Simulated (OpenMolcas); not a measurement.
# doublet [CHO]2+: a chain of runs

Wanted: the energy (ROHF/STO-3G), then the energy (CASSCF(3,3)/STO-3G), then the energy (CASPT2(3,3)/STO-3G), then the energy (SC-NEVPT2(3,3)/STO-3G), then a single-point energy (MRCI(3,3)/STO-3G) of doublet [CHO]2+. 

The calculation is run with OpenMolcas 26.06.

1 further run of the same task is left out (set aside as unsound or not needed).

## Step 1: Starting point

[CHO]2+ has 3 atoms, charge +2, and is taken as a doublet. SMILES of the parent species: `C#[O+]`. The coordinates come from a GFN2-xTB relaxation. That shape belongs to the parent species and isn't relaxed for this state.

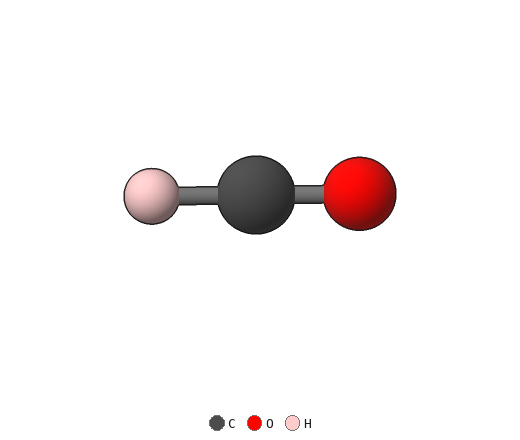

Viewed from a chosen angle; carbon dark grey, oxygen red, hydrogen pink.

## Step 2: A single-point energy at ROHF/STO-3G (run 1)

File geom.xyz:

```xyz
3

C      0.000660     0.002380     0.000800
O      0.164200     1.060720     0.207090
H     -0.164860    -1.063100    -0.207890
```

File step1.input:

```
&GATEWAY
 BASLIB = $CurrDir
 COORD = geom.xyz
 BASIS = STO-3G
 GROUP = NoSym

&SEWARD

&SCF
 UHF
 CHARGE = 2
 SPIN = 2
 SCRAMBLE = 0.25
 PRORBITALS = 1 1

&RASSCF
 FILEORB = $Project.UnaOrb
 SPIN = 2
 NACTEL = 1 0 0
 INACTIVE = 6
 RAS2 = 1
 OUTORBITALS = Canonical
 ORBLISTING = Nothing
```

The basis set STO-3G is read from a file made from the Basis Set Exchange's data (not shown).

The run is started by

```
$ export MOLCAS_MEM=1860
$ pymolcas step1.input > step1.log
```

Standard output, shortened:

```text
--- Start Module: gateway ---
[...]
--- Stop Module: gateway /rc=_RC_ALL_IS_WELL_ ---
[...]
      Basis functions           11
[...]
--- Start Module: scf ---
[...]
       Convergence after  25 Iterations
[...]
::    Total SCF energy                               -110.5395011972
[...]
      Total spin, S                                     0.5043641838
[...]
--- Stop Module: scf /rc=_RC_ALL_IS_WELL_ ---
[...]
--- Start Module: rasscf ---
[...]
      Number of active orbitals                  1
[...]
      Spin quantum number                      0.5
[...]
      Active orbitals                            1
[...]
      Number of CSFs                             1
[...]
      Number of root(s) required                 1
[...]
      Convergence after  8 iterations
[...]
      printout of CI-coefficients larger than  0.05 for root  1
      energy=    -110.538569
      conf/sym  1     Coeff  Weight
             1  u   1.00000 1.00000
      Natural orbitals and occupation numbers for root  1
      sym 1:   1.000000
      ************************************************************************************************************************
      *                                                    Final results                                                     *
[...]
::    RASSCF root number  1 Total energy:   -110.53856925
[...]
      Total electronic charge=   13.000000
      Total            charge=    2.000000
[...]
      Dipole Moment (debye):
      Origin of the operator (angstrom)=    0.0851    0.5490    0.1073
                   X= -7.5627E-01               Y= -4.8888E+00               Z= -9.5458E-01           Total=  5.0382E+00
      Center of Charge (angstrom)
[...]
--- Stop Module: rasscf /rc=_RC_ALL_IS_WELL_ ---
[...]
```

Wall time 3.9 s (1 thread of Intel Xeon Platinum 8259CL at 2.50GHz (Skylake/Cascade Lake), shared host); peak memory 0.37 GiB.

## Step 3: The energy at CASSCF(3,3)/STO-3G (run 2)

geom.xyz is that of step 2.

File step2.input:

```
>>> EXPORT MOLCAS_PRINT=2

&GATEWAY
 BasLib=$CurrDir
 Coord=geom.xyz
 Basis=STO-3G
 Group=NoSym

&SEWARD

&RASSCF
 FileOrb=$CurrDir/step1.RasOrb
 Spin=2
 Nactel=3 0 0
 Inactive=5
 Ras2=3
 OrbListing=Nothing
```

The basis set STO-3G is read from a file made from the Basis Set Exchange's data (not shown).

The run is started by

```
$ export MOLCAS_MEM=1860
$ pymolcas step2.input > step2.log
```

Standard output, shortened:

```text
--- Start Module: gateway ---
[...]
--- Stop Module: gateway /rc=_RC_ALL_IS_WELL_ ---
--- Start Module: seward ---
[...]
      Basis functions           11
--- Stop Module: seward /rc=_RC_ALL_IS_WELL_ ---
[...]
--- Start Module: rasscf ---
[...]
      Number of active orbitals                  3
[...]
      Spin quantum number                      0.5
[...]
      Active orbitals                            3
[...]
      Number of CSFs                             8
[...]
      Number of root(s) required                 1
[...]
      Convergence after 12 iterations
[...]
      printout of CI-coefficients larger than  0.05 for root  1
      energy=    -110.565509
      conf/sym  111     Coeff  Weight
             1  2u0  -0.98576 0.97173
             8  0u2  -0.15962 0.02548
      Natural orbitals and occupation numbers for root  1
      sym 1:   1.946252   1.000000   0.053748
      ************************************************************************************************************************
      *                                                    Final results                                                     *
[...]
::    RASSCF root number  1 Total energy:   -110.56550879
[...]
      Total electronic charge=   13.000000
      Total            charge=    2.000000
[...]
      Dipole Moment (debye):
      Origin of the operator (angstrom)=    0.0851    0.5490    0.1073
                   X= -7.1134E-01               Y= -4.5986E+00               Z= -8.9811E-01           Total=  4.7392E+00
      Center of Charge (angstrom)
[...]
--- Stop Module: rasscf /rc=_RC_ALL_IS_WELL_ ---
[...]
```

Wall time 2.5 s (1 thread of Intel Xeon Platinum 8259CL at 2.50GHz (Skylake/Cascade Lake), shared host); peak memory 0.37 GiB.

## Step 4: A single-point energy at CASPT2(3,3)/STO-3G (run 3)

geom.xyz is that of step 3.

File step3.input:

```
* CHO CASPT2
>>> EXPORT MOLCAS_PRINT=2

&GATEWAY
  BASLIB
  $CurrDir
  COORD
  geom.xyz
  BASIS
  STO-3G
  GROUP
  NoSym

&SEWARD

&RASSCF
  FILEORB
  $CurrDir/step2.RasOrb
  SPIN
  2
  NACTEL
  3 0 0
  INACTIVE
  5
  RAS2
  3
  ORBLISTING
  Nothing

&CASPT2
  IMAGINARY
  0.1
  FROZEN
  2
```

The basis set STO-3G is read from a file made from the Basis Set Exchange's data (not shown).

The run is started by

```
$ export MOLCAS_MEM=1860
$ pymolcas step3.input > step3.log
```

Standard output, shortened:

```text
--- Start Module: gateway ---
[...]
--- Stop Module: gateway /rc=_RC_ALL_IS_WELL_ ---
[...]
      Basis functions           11
[...]
--- Start Module: rasscf ---
[...]
      Number of active orbitals                  3
[...]
      Spin quantum number                      0.5
[...]
      Active orbitals                            3
[...]
      Number of CSFs                             8
[...]
      Number of root(s) required                 1
[...]
      Convergence after  4 iterations
[...]
      printout of CI-coefficients larger than  0.05 for root  1
      energy=    -110.565509
      conf/sym  111     Coeff  Weight
             1  2u0  -0.98576 0.97173
             8  0u2  -0.15962 0.02548
      Natural orbitals and occupation numbers for root  1
      sym 1:   1.946252   1.000000   0.053748
      ************************************************************************************************************************
      *                                                    Final results                                                     *
[...]
::    RASSCF root number  1 Total energy:   -110.56550879
[...]
      Total electronic charge=   13.000000
      Total            charge=    2.000000
[...]
      Dipole Moment (debye):
      Origin of the operator (angstrom)=    0.0851    0.5490    0.1073
                   X= -7.1133E-01               Y= -4.5986E+00               Z= -8.9812E-01           Total=  4.7392E+00
      Center of Charge (angstrom)
[...]
--- Stop Module: rasscf /rc=_RC_ALL_IS_WELL_ ---
--- Start Module: caspt2 ---
[...]
 ###    WARNING: User changed nr of frozen orbitals.                         ###
 ###############################################################################
[...]
      E2 (Variational):          -0.0593418919
      Total energy:            -110.6248506800
[...]
      Reference weight:           0.97590
[...]
::    CASPT2 Root  1     Total energy:   -110.62485068
[...]
--- Stop Module: caspt2 /rc=_RC_ALL_IS_WELL_ ---
[...]
```

It took 2.5 s on 1 thread of Intel Xeon Platinum 8259CL at 2.50GHz (Skylake/Cascade Lake), shared host; peak memory 0.37 GiB.

## Step 5: A single-point energy at SC-NEVPT2(3,3)/STO-3G (run 4)

geom.xyz is that of step 4.

File step4.inp:

```
&GATEWAY
BasLib=$CurrDir
Coord=geom.xyz
Basis=STO-3G
Group=NoSym
&SEWARD
&RASSCF
FileOrb=$CurrDir/step2.RasOrb
Spin=2
Nactel=3 0 0
Inactive=5
Ras2=3
OrbListing=Nothing
&CASPT2
SC-NEVPT2
Frozen=2
```

The basis set STO-3G is read from a file made from the Basis Set Exchange's data (not shown).

The run is started by

```
$ export MOLCAS_MEM=1860
$ pymolcas step4.inp > step4.log
```

Standard output, shortened:

```text
--- Start Module: gateway ---
[...]
--- Stop Module: gateway /rc=_RC_ALL_IS_WELL_ ---
[...]
      Basis functions           11
[...]
--- Start Module: rasscf ---
[...]
      Number of active orbitals                  3
[...]
      Spin quantum number                      0.5
[...]
      Active orbitals                            3
[...]
      Number of CSFs                             8
[...]
      Number of root(s) required                 1
[...]
      Convergence after  4 iterations
[...]
      printout of CI-coefficients larger than  0.05 for root  1
      energy=    -110.565509
      conf/sym  111     Coeff  Weight
             1  2u0  -0.98576 0.97173
             8  0u2  -0.15962 0.02548
      Natural orbitals and occupation numbers for root  1
      sym 1:   1.946252   1.000000   0.053748
      ************************************************************************************************************************
      *                                                    Final results                                                     *
[...]
::    RASSCF root number  1 Total energy:   -110.56550879
[...]
      Total electronic charge=   13.000000
      Total            charge=    2.000000
[...]
      Dipole Moment (debye):
      Origin of the operator (angstrom)=    0.0851    0.5490    0.1073
                   X= -7.1133E-01               Y= -4.5986E+00               Z= -8.9812E-01           Total=  4.7392E+00
      Center of Charge (angstrom)
[...]
--- Stop Module: rasscf /rc=_RC_ALL_IS_WELL_ ---
--- Start Module: caspt2 ---
[...]
 ###    WARNING: User changed nr of frozen orbitals.                         ###
 ###############################################################################
[...]
      E2 (Variational):          -0.0604678473
[...]
      E2 (Variational):          -0.0599356050
      Total energy:            -110.6254443931
[...]
      Reference weight:           0.97557
[...]
::    SC-NEVPT2 Root  1     Total energy:   -110.62544439
[...]
--- Stop Module: caspt2 /rc=_RC_ALL_IS_WELL_ ---
[...]
```

It took 2.5 s on 1 thread of Intel Xeon Platinum 8259CL at 2.50GHz (Skylake/Cascade Lake), shared host; peak memory 0.37 GiB.

## Step 6: The energy at MRCI(3,3)/STO-3G (run 5)

geom.xyz is that of step 5.

File step5.input:

```
&GATEWAY
  BASLIB=$CurrDir
  COORD=geom.xyz
  BASIS=STO-3G
  GROUP=NoSym

&SEWARD

&RASSCF
  FILEORB=$CurrDir/step2.RasOrb
  SPIN=2
  NACTEL=3 0 0
  INACTIVE=5
  RAS2=3
  ORBLISTING=Nothing

&MOTRA
  LUMORB
  FROZEN=2

&GUGA
  ELECTRONS=9
  SPIN=2
  INACTIVE=3
  ACTIVE=3
  CIALL=1

&MRCI
  SDCI
```

The basis set STO-3G is read from a file made from the Basis Set Exchange's data (not shown).

The run is started by

```
$ export MOLCAS_MEM=1860
$ pymolcas step5.input > step5.log
```

Standard output, shortened:

```text
--- Start Module: gateway ---
[...]
--- Stop Module: gateway /rc=_RC_ALL_IS_WELL_ ---
[...]
      Basis functions           11
[...]
      Number of active orbitals                  3
[...]
      Spin quantum number                      0.5
[...]
      Active orbitals                            3
[...]
      Number of CSFs                             8
[...]
      Number of root(s) required                 1
[...]
      Convergence after  4 iterations
[...]
      printout of CI-coefficients larger than  0.05 for root  1
      energy=    -110.565509
      conf/sym  111     Coeff  Weight
             1  2u0  -0.98576 0.97173
             8  0u2  -0.15962 0.02548
      Natural orbitals and occupation numbers for root  1
      sym 1:   1.946252   1.000000   0.053748
      ************************************************************************************************************************
      *                                                    Final results                                                     *
[...]
::    RASSCF root number  1 Total energy:   -110.56550879
[...]
      Dipole Moment (debye):
      Origin of the operator (angstrom)=    0.0851    0.5490    0.1073
                   X= -7.1133E-01               Y= -4.5986E+00               Z= -8.9812E-01           Total=  4.7392E+00
      Center of Charge (angstrom)
[...]
      *** WARNING: Default frozen orbitals is overwritten by user input.
      *** Default values:   2
[...]
--- Start Module: guga ---
[...]
--- Stop Module: guga /rc=_RC_ALL_IS_WELL_ ---
--- Start Module: mrci ---
[...]
       (But an ACPF correction will be computed)
       USE THE DEFAULT ACPF G-VALUE GFAC=  0.22222222222222221
[...]
                      CI ENERGY:  -110.64210778
[...]
                ACPF CORRECTION:    -0.00295222
[...]
      Total electronic charge=   13.000000
      Total            charge=    2.000000
[...]
     ACPF CORRECTION:     -0.00295222
[...]
  CI State   1     Total energy:   -110.64210778     QDav:     -0.00383798     QACPF:     -0.00295222
[...]
--- Stop Module: mrci /rc=_RC_ALL_IS_WELL_ ---
[...]
```

It took 2.7 s on 1 thread of Intel Xeon Platinum 8259CL at 2.50GHz (Skylake/Cascade Lake), shared host; peak memory 0.37 GiB.

## Step 7: What came out

```
                                  quantity          value
          run 1, ROHF/STO-3G: total energy  -110.53857 Eh
   run 2, CASSCF(3,3)/STO-3G: total energy  -110.56551 Eh
   run 3, CASPT2(3,3)/STO-3G: total energy  -110.62485 Eh
run 4, SC-NEVPT2(3,3)/STO-3G: total energy  -110.62544 Eh
     run 5, MRCI(3,3)/STO-3G: total energy  -110.64211 Eh
```

**Reading.** Mulliken charges (run 2, CASSCF(3,3)/STO-3G) run from +0.48 on O2 to +0.96 on C1; they depend strongly on the basis. Mulliken charges (run 3, CASPT2(3,3)/STO-3G) of the CASSCF density run from +0.48 on O2 to +0.96 on C1; they depend strongly on the basis.
